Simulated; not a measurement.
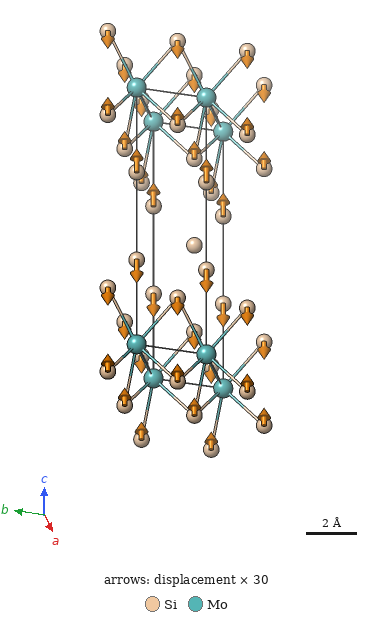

A relaxation of a crystal of Si5Mo (a generated structure, set up in P-6m2). The starting structure is drawn; orange arrows show the displacements (the part carried along by the change of the cell is left out), magnified 30 times.

Style: ball-and-stick. Shown: the cell of the calculation, from a free direction.

Method: DFT PBE, scalar-relativistic, plane waves, PAW. (plane-wave cutoff 420 eV; k-point mesh 12 × 12 × 4; occupations gaussian; smearing width 0.1 eV; no spin polarisation; cell and atoms relaxed; force threshold 0.01 eV/Å; at most 80 steps)

**Atoms of which element are displaced furthest, and by how much?**

Silicon: up to 0.037 Å, against 0.000 Å for molybdenum.

**Describe the change and its energy.**

The largest moves relative to the cell, 0.037 Å, are those of Si atoms. Mo stays in place. Cell: a = b 2.949 → 2.909 Å (−1.4 %), c 11.868 → 12.161 Å (+2.5 %). Volume −0.3 %. Among the contacts that change: Mo–Mo 2.949 → 2.909 Å. The space group stays P-6m2 (No. 187). The energy falls by 5.1 meV per atom in 4 accepted moves (7 points after the start). Largest force component: 0.09 eV/Å at the start, 0.0016 eV/Å at the end. The pressure goes from −0.02 to 0.00 GPa. The line search rejected the trial steps at points 2, 4 of the run, counted from 0. At 1 point the geometry stayed and the basis and grid were re-selected for the new cell (energy shift of less than 0.05 meV per atom at most each time). Cost: 94 s on 1 thread of Intel(R) Xeon(R) Processor @ 2.70GHz, with other jobs on the host, peak memory 0.43 GiB.
